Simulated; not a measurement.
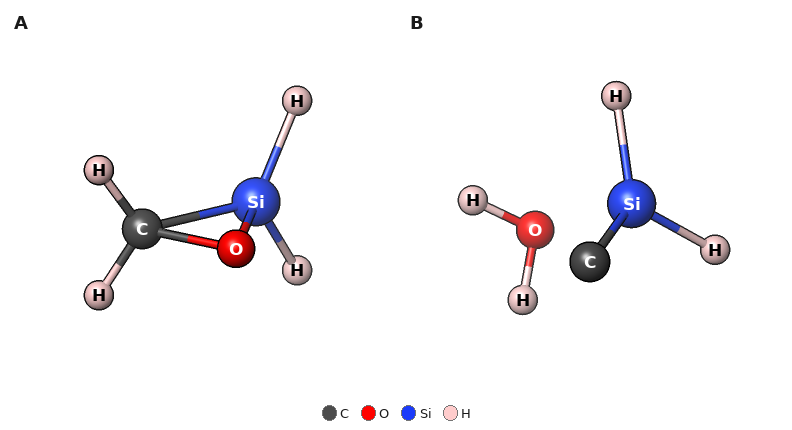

2 stationary structures of one formula. Geometries: PBE-D4/def2-SVP. Electronic energies: PBE-D4/def2-SVP, without zero-point energy. No frequency run is at hand to confirm each as a minimum. Each is one conformer, not always the lowest.

Which structure is the most stable?

Answer. A is lowest (Cs); B lies 125.3 kcal/mol above it.

Of two timed runs behind this (inputs of 7 atoms), the shorter took 8 s of wall time and the longer 20 s, on 2 threads of Arm Neoverse V1. The hosts were shared, so the times are rough. The program was a development build.
